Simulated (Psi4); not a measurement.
## Single-point calculation, with input and output: SiHClF$_{2}$

- system: SiHClF$_{2}$
- method: r2SCAN/def2-TZVPP, RKS (Psi4 1.11)

The geometry comes from this level: PBE0-D4/def2-TZVP.

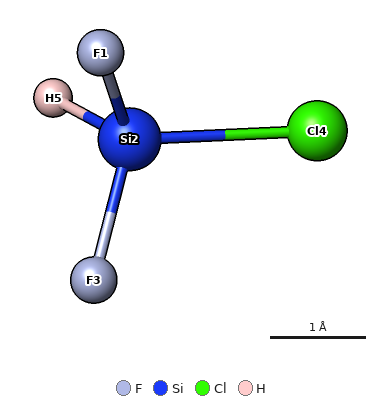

The structure as given in the input (ball-and-stick view, seen at a tilt; atoms are numbered from 1 in the order of the input).

Input file (run.py)
```python
import psi4

psi4.set_memory(1600000000)
psi4.set_num_threads(1)
psi4.core.set_output_file('psi4.out', False)

m = psi4.geometry("""
0 1
F     -0.339600    -0.621400     1.420100
Si     0.095900    -0.000200     0.037800
F     -0.033500     1.566800     0.156500
Cl    -1.157500    -0.656000    -1.401500
H      1.484600    -0.363000    -0.254200
units angstrom
symmetry c1
""")

psi4.set_options(dict(basis='def2-TZVPP', reference='rks', scf_type='df', guess='huckel'))

e_tot, wfn = psi4.energy('r2scan', return_wfn=True)
print(f'r2scan energy: {e_tot:.10f} Eh')
```

Launched with:
```bash
python run.py
```

The program's output
```
=> Loading Basis Set <=

    Name: DEF2-TZVPP
    Role: ORBITAL
    Keyword: BASIS

         ---------------------------------------------------------
                                   SCF
                              RKS Reference
                        1 Threads,   1525 MiB Core
         ---------------------------------------------------------

  ==> Geometry <==

    Molecular point group: c1
    Full point group: C1

    Geometry (in Angstrom), charge = 0, multiplicity = 1:

       Center              X                  Y                   Z               Mass
    ------------   -----------------  -----------------  -----------------  -----------------
         F            0.085955391660    -0.568924361587     1.599153971483    18.998403162730
         SI           0.521455391660     0.052275638413     0.216853971483    27.976926534650
         F            0.392055391660     1.619275638413     0.335553971483    18.998403162730
         CL          -0.731944608340    -0.603524361587    -1.222446028517    34.968852682000
         H            1.910155391660    -0.310524361587    -0.075146028517     1.007825032230

  Running in c1 symmetry.

  Rotational constants: A =      0.23504  B =      0.11649  C =      0.08597 [cm^-1]
  Rotational constants: A =   7046.43204  B =   3492.25209  C =   2577.46263 [MHz]
  Nuclear repulsion =  230.926516139271200

  Charge       = 0
  Multiplicity = 1
  Electrons    = 50
  Nalpha       = 25
  Nbeta        = 25

  ==> Algorithm <==

  SCF Algorithm Type is DF.
  DIIS enabled.
  MOM disabled.
  Fractional occupation disabled.
  Guess Type is HUCKEL.
  Energy threshold   = 1.00e-06
  Density threshold  = 1.00e-06
  Integral threshold = 1.00e-12

  ==> Primary Basis <==

  Basis Set: DEF2-TZVPP
    Blend: DEF2-TZVPP
    Number of shells: 56
    Number of basis functions: 160
    Number of Cartesian functions: 183
    Spherical Harmonics?: true
    Max angular momentum: 3

  ==> DFT Potential <==

   => LibXC <=

    Version 7.1.2

   => Composite Functional: R2SCAN <=

    r2SCAN Meta-GGA XC Functional  (0.1021/acs.jpclett.0c02405)

    Deriv               =              1
    GGA                 =           TRUE
    Meta                =           TRUE

    Exchange Hybrid     =          FALSE
    MP2 Hybrid          =          FALSE

   => Exchange Functionals <=

    1.0000   XC_MGGA_X_R2SCAN

   => Correlation Functionals <=

    1.0000   XC_MGGA_C_R2SCAN

   => LibXC Density Thresholds  <==

    XC_MGGA_C_R2SCAN:  1.00E-15
    XC_MGGA_X_R2SCAN:  1.00E-11

   => Molecular Quadrature <=

    Radial Scheme          =       TREUTLER
    Pruning Scheme         =           NONE
    Nuclear Scheme         =       TREUTLER

    Blocking Scheme        =         OCTREE
    BS radius alpha        =              1
    Pruning alpha          =              1
    Radial Points          =             75
    Spherical Points       =            302
    Total Points           =         108247
    Total Blocks           =            870
    Max Points             =            256
    Max Functions          =            152
    Weights Tolerance      =       1.00E-15

   => Loading Basis Set <=

    Name: (DEF2-TZVPP AUX)
    Role: JKFIT
    Keyword: DF_BASIS_SCF

  ==> Integral Setup <==

  DFHelper Memory: AOs need 0.084 GiB; user supplied 0.242 GiB.
  SCF_SUBTYPE=INCORE selected. In-core MEM_DF algorithm will be used.
  Using in-core AOs.

  ==> MemDFJK: Density-Fitted J/K Matrices <==

    J tasked:                   Yes
    K tasked:                    No
    wK tasked:                   No
    Memory [MiB]:               247
    Algorithm:                 Core
    Schwarz Cutoff:           1E-12
    Mask sparsity (%):       5.3359
    Fitting Condition:        1E-10

   => Auxiliary Basis Set <=

  Basis Set: (DEF2-TZVPP AUX)
    Blend: DEF2-UNIVERSAL-JKFIT
    Number of shells: 132
    Number of basis functions: 428
    Number of Cartesian functions: 516
    Spherical Harmonics?: true
    Max angular momentum: 4

  Cached 100.0% of DFT collocation blocks in 0.876 [GiB].

  Minimum eigenvalue in the overlap matrix is 3.7541889945E-03.
  Reciprocal condition number of the overlap matrix is 7.8761783816E-04.
    Using symmetric orthogonalization.

  ==> Pre-Iterations <==

   -------------------------------------------------------
    Irrep   Nso     Nmo     Nalpha   Nbeta   Ndocc  Nsocc
   -------------------------------------------------------
     A        160     160      25      25      25       0
   -------------------------------------------------------
    Total     160     160      25      25      25       0
   -------------------------------------------------------

  ==> Iterations <==

                           Total Energy        Delta E     RMS |[F,P]|

   @DF-RKS iter   1:  -949.38188376614460   -9.49382e+02   1.07562e-02 DIIS/ADIIS
   @DF-RKS iter   2:  -949.29142506184860    9.04587e-02   9.55348e-03 DIIS/ADIIS
   @DF-RKS iter   3:  -949.97778229103380   -6.86357e-01   4.62731e-03 DIIS/ADIIS
   @DF-RKS iter   4:  -950.14219733546804   -1.64415e-01   1.04823e-03 DIIS/ADIIS
   @DF-RKS iter   5:  -950.14868158924094   -6.48425e-03   3.60161e-04 DIIS/ADIIS
   @DF-RKS iter   6:  -950.15007517917138   -1.39359e-03   9.11862e-05 DIIS
   @DF-RKS iter   7:  -950.15015429837297   -7.91192e-05   1.94029e-05 DIIS
   @DF-RKS iter   8:  -950.15015853255579   -4.23418e-06   3.78457e-06 DIIS
   @DF-RKS iter   9:  -950.15015865974681   -1.27191e-07   5.77169e-07 DIIS
  Energy and wave function converged.

  ==> Post-Iterations <==

   Electrons on quadrature grid:
      Ntotal   =   49.9999682230 ; deviation = -3.178e-05

    Orbital Energies [Eh]
    ---------------------

    Doubly Occupied:

       1A   -101.208560     2A    -65.927394     3A    -24.508293
       4A    -24.508286     5A     -9.386305     6A     -7.127248
       7A     -7.122424     8A     -7.122414     9A     -5.296236
      10A     -3.638846    11A     -3.638770    12A     -3.635739
      13A     -1.188716    14A     -1.170955    15A     -0.817925
      16A     -0.549547    17A     -0.480296    18A     -0.461844
      19A     -0.455378    20A     -0.418116    21A     -0.411965
      22A     -0.405565    23A     -0.360316    24A     -0.331317
      25A     -0.328569

    Virtual:

      26A      0.004936    27A      0.013762    28A      0.020987
      29A      0.084047    30A      0.129223    31A      0.159283
      32A      0.178879    33A      0.188446    34A      0.219919
      35A      0.245843    36A      0.263054    37A      0.327365
      38A      0.333620    39A      0.370294    40A      0.374018
      41A      0.386483    42A      0.446373    43A      0.481690
      44A      0.509129    45A      0.536596    46A      0.550543
      47A      0.583344    48A      0.602679    49A      0.625640
      50A      0.649589    51A      0.703121    52A      0.711849
      53A      0.742862    54A      0.837644    55A      0.840233
      56A      0.863207    57A      0.917928    58A      0.930503
      59A      0.965881    60A      0.974525    61A      1.012000
      62A      1.025192    63A      1.061038    64A      1.166980
      65A      1.184194    66A      1.220805    67A      1.245026
      68A      1.307303    69A      1.355981    70A      1.374839
      71A      1.389370    72A      1.558806    73A      1.591114
      74A      1.592082    75A      1.755574    76A      1.768376
      77A      1.848272    78A      1.848729    79A      1.896178
      80A      1.954140    81A      2.007698    82A      2.030123
      83A      2.074236    84A      2.075107    85A      2.110109
      86A      2.137285    87A      2.206665    88A      2.246862
      89A      2.254534    90A      2.330187    91A      2.413615
      92A      2.471917    93A      2.497223    94A      2.522410
      95A      2.536806    96A      2.566782    97A      2.615276
      98A      2.656910    99A      2.783234   100A      2.914876
     101A      3.220662   102A      3.252764   103A      3.306389
     104A      3.313502   105A      3.452881   106A      3.461278
     107A      3.603455   108A      3.607756   109A      3.616946
     110A      3.717313   111A      3.810251   112A      3.978631
     113A      3.993231   114A      4.058696   115A      4.061710
     116A      4.472136   117A      4.476794   118A      4.591663
     119A      5.001770   120A      5.097334   121A      5.229520
     122A      6.269359   123A      6.381187   124A      6.552541
     125A      6.922912   126A      6.925728   127A      6.939065
     128A      6.940045   129A      6.941878   130A      6.961499
     131A      6.963446   132A      7.005954   133A      7.009347
     134A      7.028565   135A      7.076487   136A      7.126002
     137A      7.222016   138A      7.457431   139A      8.034526
     140A      8.034562   141A      8.132000   142A      8.134610
     143A      8.166259   144A      8.357307   145A      8.357759
     146A      8.379172   147A      8.426852   148A      8.679491
     149A      8.683805   150A      8.703087   151A      8.776874
     152A      8.854074   153A      9.117217   154A     10.758791
     155A     10.761853   156A     11.070821   157A     11.877484
     158A     24.923637   159A     56.945080   160A     57.047091

    Final Occupation by Irrep:
              A
    DOCC [    25 ]
    NA   [    25 ]
    NB   [    25 ]

  @DF-RKS Final Energy:  -950.15015865974681

   => Energetics <=

    Nuclear Repulsion Energy =            230.9265161392712002
    One-Electron Energy =               -1776.1870802257585638
    Two-Electron Energy =                 665.6443613449782788
    DFT Exchange-Correlation Energy =     -70.5339559182376661
    Empirical Dispersion Energy =           0.0000000000000000
    VV10 Nonlocal Energy =                  0.0000000000000000
    Total Energy =                       -950.1501586597468076

Computation Completed

Properties will be evaluated at   0.000000,   0.000000,   0.000000 [a0]

Properties computed using the SCF density matrix

 Multipole Moments:

 ------------------------------------------------------------------------------------
     Multipole            Electronic (a.u.)      Nuclear  (a.u.)        Total (a.u.)
 ------------------------------------------------------------------------------------

 L = 1.  Multiply by 2.5417464519 to convert [e a0] to [Debye]
 Dipole X            :         -1.6674264            2.0211936            0.3537672
 Dipole Y            :          0.5623501           -0.7283346           -0.1659845
 Dipole Z            :          0.5701012           -0.7717668           -0.2016656
 Magnitude           :                                                    0.4397398

 ------------------------------------------------------------------------------------

	total time  =          6 seconds =       0.10 minutes
```

Standard output
```
r2scan energy: -950.1501586597 Eh
```

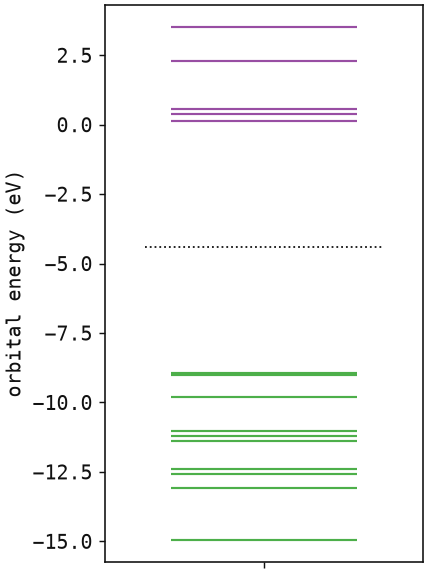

Orbital energies near the frontier; the dotted line parts filled from empty levels, and levels within 0.02 eV of each other stand side by side. Highest filled −8.94 eV, lowest empty 0.13 eV, 9.07 eV apart.

Summary

```tsv
quantity	value
outcome	converged
total energy	−950.150159 hartree
basis functions	160
HOMO	−8.94 eV
LUMO	0.13 eV
dipole moment	1.12 D
hardware	1 thread of Intel Xeon (Granite Rapids), 64 GiB of memory available, shared host
wall time	8.1 s
peak memory	1.2 GiB
```
